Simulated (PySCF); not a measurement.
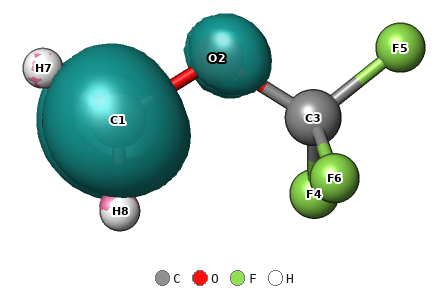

*C2H2F3O (SMILES [CH2]OC(F)(F)F) (doublet). Isosurfaces of the spin density at +0.04 (teal) and −0.04 e/Å³ (pink), seen across its widest extent.*

Geometry: GFN2-xTB.

Level of theory: PySCF, UKS B3LYP, pcH-1 on C F H O, non-relativistic, mean-field spin-orbit, GIAO.

```
atom    x (Å)    y (Å)    z (Å)
   C   1.3453  -0.1588   0.0037
   O   0.1899  -0.1298   0.7607
   C  -0.9342   0.1356   0.1100
   F  -1.2106  -0.7543  -0.8581
   F  -1.9512   0.1269   0.9574
   F  -0.9278   1.3329  -0.4983
   H   2.2112  -0.4326   0.5644
   H   1.2864  -0.1106  -1.0643
```

### Where is the unpaired spin?

The unpaired spin (1 electron) lies mostly on C1 (about 0.7) and O2 (about 0.1), in electrons by Hirshfeld's partition.

Timing: the PySCF run behind this (8 atoms in its input) took 13 s of wall time on one thread of Intel Xeon 6975P-C, with a peak memory of 0.56 GiB. The host was shared with other jobs.
